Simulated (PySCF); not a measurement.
**One shape, several levels: CH6FNSi (SMILES NC(F)[SiH3])**

Wanted: a comparison of 6 runs (HF/STO-3G, HF/3-21G, r2SCAN/3-21G, B3LYP/6-31G*, B3LYP/cc-pVDZ, wB97X/def2-SVP) of CH6FNSi. Input form: a Python script.

The calculation is run with PySCF 2.14.0.

### 1 The molecule

The species is CH6FNSi (10 atoms), meant as a singlet with charge 0. SMILES: `NC(F)[SiH3]`. Geometry: relaxed at PBE0-D4/def2-TZVP. This is one conformer, not always the lowest.

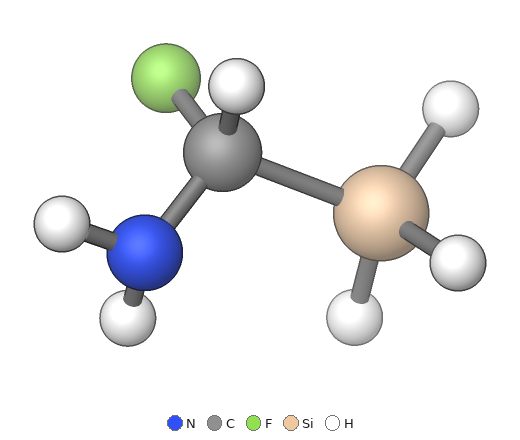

Viewed from a chosen angle; nitrogen blue, carbon grey, fluorine green, silicon light orange, hydrogen white.

### 2 Energy and gradient at HF/STO-3G (run 1)

File input.py:

```python
import pyscf.grad
from pyscf import gto

mol = gto.M(
    atom='''
N     -0.709300     1.106200    -0.683700
C      0.455500     0.478500    -0.215300
F      1.309800     0.039200    -1.266300
Si     0.043500    -1.040200     0.858700
H     -1.314600     0.492200    -1.210300
H     -0.533600     1.953500    -1.206700
H      1.050900     1.206200     0.345400
H     -0.942300    -1.872100     0.117600
H     -0.551100    -0.588800     2.142400
H      1.274200    -1.825900     1.121100
''',
    verbose=4,
    basis='sto-3g',
    max_memory=1860,
)

myscf = mol.RHF()
myscf.conv_tol = 1e-10
myscf.kernel()
if not myscf.converged:
    myscf = myscf.newton().run(myscf.mo_coeff, myscf.mo_occ)

energy = myscf.e_tot
print(f'total energy: {energy:.8f} hartree')
grad = myscf.Gradients().kernel()
myscf.analyze()
```

On the command line:

```sh
$ OMP_NUM_THREADS=1 python input.py
```

What it wrote:

```text
PySCF version 2.14.0

[... 76 lines left out ...]
Total Energy =                        -478.257114638936287
[... 4 lines left out ...]
DFT Exchange-Correlation Energy =      -44.749206725294812
[... 6 lines left out ...]
MO #5   energy= -5.96981759819774  occ= 2
[... 4 lines left out ...]
MO #10  energy= -1.13273736876509  occ= 2
[... 4 lines left out ...]
MO #15  energy= -0.541003942582177 occ= 2
[... 4 lines left out ...]
MO #20  energy= -0.351768657093356 occ= 2
[... 4 lines left out ...]
MO #25  energy= 0.526109825130196  occ= 0
[... 4 lines left out ...]
MO #30  energy= 0.803831419415979  occ= 0
[... 43 lines left out ...]
Dipole moment(X, Y, Z, Debye): -0.37979, -0.02294,  0.00099
```

It took 4.5 s on 1 thread of Intel Xeon at 2.50GHz (Skylake/Cascade Lake), shared host; peak memory 0.12 GiB.

### 3 Energy and forces at HF/3-21G (run 2)

File job.py:

```python
import pyscf.grad
from pyscf import gto, scf

mol = gto.M(
    atom='''
N       -0.709300       1.106200      -0.683700
C        0.455500       0.478500      -0.215300
F        1.309800       0.039200      -1.266300
Si       0.043500      -1.040200       0.858700
H       -1.314600       0.492200      -1.210300
H       -0.533600       1.953500      -1.206700
H        1.050900       1.206200       0.345400
H       -0.942300      -1.872100       0.117600
H       -0.551100      -0.588800       2.142400
H        1.274200      -1.825900       1.121100
''',
    max_memory=1860,
    basis='3-21g',
    spin=0,
    verbose=3,
)

mf = scf.RHF(mol)
mf.conv_tol = 1e-10
mf.kernel()
if not mf.converged:
    mf = mf.newton().run(mf.mo_coeff, mf.mo_occ)

etot = mf.e_tot
print(f'total energy: {etot:.8f} hartree')
grad = mf.Gradients().kernel()
mf.analyze()
```

On the command line:

```sh
$ OMP_NUM_THREADS=1 python job.py
```

What it wrote:

```text
converged SCF energy = -481.55662633165
[... 12 lines left out ...]
MO #3   energy= -15.4829381361506  occ= 2
[... 6 lines left out ...]
MO #10  energy= -1.20780618426072  occ= 2
[... 6 lines left out ...]
MO #17  energy= -0.535249251085734 occ= 2
[... 6 lines left out ...]
MO #24  energy= 0.209703191955447  occ= 0
[... 6 lines left out ...]
MO #31  energy= 0.480447803551576  occ= 0
[... 6 lines left out ...]
MO #38  energy= 1.25641140940095   occ= 0
[... 6 lines left out ...]
MO #45  energy= 1.63865060786379   occ= 0
[... 6 lines left out ...]
MO #52  energy= 4.05425824427245   occ= 0
[... 11 lines left out ...]
Dipole moment(X, Y, Z, Debye): -0.87441,  0.76927,  0.20154
```

It took 5.1 s on 1 thread of Intel Xeon at 2.50GHz (Skylake/Cascade Lake), shared host; peak memory 0.13 GiB.

Runs 3 to 4 aren't shown in full; the table further down has their settings and results.

### 4 Energy and gradient at B3LYP/cc-pVDZ (run 5)

File input.py:

```python
# NC(F)[SiH3]
import pyscf.grad
from pyscf import gto, dft

system = gto.M(
    atom=[
    ('N', (-0.709300, 1.106200, -0.683700)),
    ('C', (0.455500, 0.478500, -0.215300)),
    ('F', (1.309800, 0.039200, -1.266300)),
    ('Si', (0.043500, -1.040200, 0.858700)),
    ('H', (-1.314600, 0.492200, -1.210300)),
    ('H', (-0.533600, 1.953500, -1.206700)),
    ('H', (1.050900, 1.206200, 0.345400)),
    ('H', (-0.942300, -1.872100, 0.117600)),
    ('H', (-0.551100, -0.588800, 2.142400)),
    ('H', (1.274200, -1.825900, 1.121100)),
],
    max_memory=1860,
    basis='cc-pvdz',
    charge=0,
    verbose=4,
)

ks = dft.RKS(system)
ks.xc = 'b3lyp'
ks.grids.level = 5
ks.conv_tol = 1e-10
ks.kernel()
if not ks.converged:
    ks = ks.newton().run(ks.mo_coeff, ks.mo_occ)

energy = ks.e_tot
print(f'total energy: {energy:.8f} hartree')
grad = ks.Gradients().kernel()
dip = ks.dip_moment()
pop, q = ks.mulliken_pop()
```

On the command line:

```sh
$ OMP_NUM_THREADS=1 python input.py
```

What it wrote:

```text
PySCF version 2.14.0

[... 78 lines left out ...]
converged SCF energy = -485.810490297486
total energy: -485.81049030 hartree
[... 12 lines left out ...]
Dipole moment(X, Y, Z, Debye): -0.94430,  0.90412, -0.02125
[... 101 lines left out ...]
charge of    9H =     -0.06355
```

Run time: 1.8 min. Hardware: 1 thread of Intel Xeon at 2.50GHz (Skylake/Cascade Lake), shared host; peak memory 0.88 GiB.

### 5 Energy and gradient at wB97X/def2-SVP (run 6)

File calc.py:

```python
import pyscf.grad
from pyscf import gto, dft

mol = gto.M(
    atom=[
    ('N', (-0.709300, 1.106200, -0.683700)),
    ('C', (0.455500, 0.478500, -0.215300)),
    ('F', (1.309800, 0.039200, -1.266300)),
    ('Si', (0.043500, -1.040200, 0.858700)),
    ('H', (-1.314600, 0.492200, -1.210300)),
    ('H', (-0.533600, 1.953500, -1.206700)),
    ('H', (1.050900, 1.206200, 0.345400)),
    ('H', (-0.942300, -1.872100, 0.117600)),
    ('H', (-0.551100, -0.588800, 2.142400)),
    ('H', (1.274200, -1.825900, 1.121100)),
],
    charge=0,
    max_memory=1860,
    verbose=4,
    basis='def2-svp',
)

mf = dft.RKS(mol, xc='wb97x')
mf.grids.level = 5
mf.conv_tol = 1e-10
mf.kernel()
if not mf.converged:
    mf = mf.newton().run(mf.mo_coeff, mf.mo_occ)

etot = mf.e_tot
print('E = %.10f Eh' % etot)
grad = mf.Gradients().kernel()
mf.analyze()
```

On the command line:

```sh
$ OMP_NUM_THREADS=1 python calc.py
```

What it wrote:

```text
PySCF version 2.14.0

[... 79 lines left out ...]
converged SCF energy = -485.495339888852
[... 27 lines left out ...]
MO #6   energy= -3.74207804332245  occ= 2
[... 11 lines left out ...]
MO #18  energy= -0.452620936543827 occ= 2
[... 11 lines left out ...]
MO #30  energy= 0.326417201819661  occ= 0
[... 11 lines left out ...]
MO #42  energy= 0.707257960711145  occ= 0
[... 11 lines left out ...]
MO #54  energy= 1.32141375945272   occ= 0
[... 11 lines left out ...]
MO #66  energy= 1.85433475253665   occ= 0
[... 11 lines left out ...]
MO #78  energy= 2.33013392029904   occ= 0
[... 11 lines left out ...]
MO #90  energy= 3.84816239576165   occ= 0
[... 103 lines left out ...]
Dipole moment(X, Y, Z, Debye): -0.94917,  0.86350,  0.03836
```

Run time: 2 min. Hardware: 1 thread of Intel Xeon at 2.50GHz (Skylake/Cascade Lake), shared host; peak memory 0.88 GiB.

### 6 All runs side by side

| run | level | integration grid | energy (Eh) | dipole moment (D) | HOMO energy (eV) | LUMO energy (eV) | wall time |
| --- | --- | --- | --- | --- | --- | --- | --- |
| 1 | HF/STO-3G | – | -478.257115 | 0.38 | -8.72 | 13.21 | 4.5 s |
| 2 | HF/3-21G | – | -481.556626 | 1.18 | -11.30 | 4.53 | 5.1 s |
| 3 | r2SCAN/3-21G | 5 | -483.021088 | 1.28 | -6.00 | 1.02 | 44 s |
| 4 | B3LYP/6-31G* (spherical functions) | 5 | -485.777009 | 1.21 | -7.30 | 0.92 | 59 s |
| 5 | B3LYP/cc-pVDZ | 5 | -485.810490 | 1.31 | -7.36 | 0.88 | 1.8 min |
| 6 | wB97X/def2-SVP | 5 | -485.495340 | 1.28 | -10.25 | 3.17 | 2 min |

### 7 Summary of results

| quantity | value |
| --- | --- |
| run 6: total energy | -485.49534 Eh |
| run 6: dipole moment | 1.28 D |
| run 6: HOMO energy | -10.25 eV |
| run 6: LUMO energy | 3.17 eV |
| run 6: HOMO–LUMO gap | 13.41 eV |
| run 6: largest force on an atom | 0.415 eV/Å |

The dipole moment (its size) runs from 0.38 D (HF/STO-3G) to 1.31 D (B3LYP/cc-pVDZ). The two ends differ in method and basis. The HOMO–LUMO gap runs from 7.02 eV (r2SCAN/3-21G) to 21.92 eV (HF/STO-3G). Totals of different functionals can't be ranked against each other. In run 1 the basis is minimal, so the values are rough. All runs together took 5.6 min, the longest 2 min.
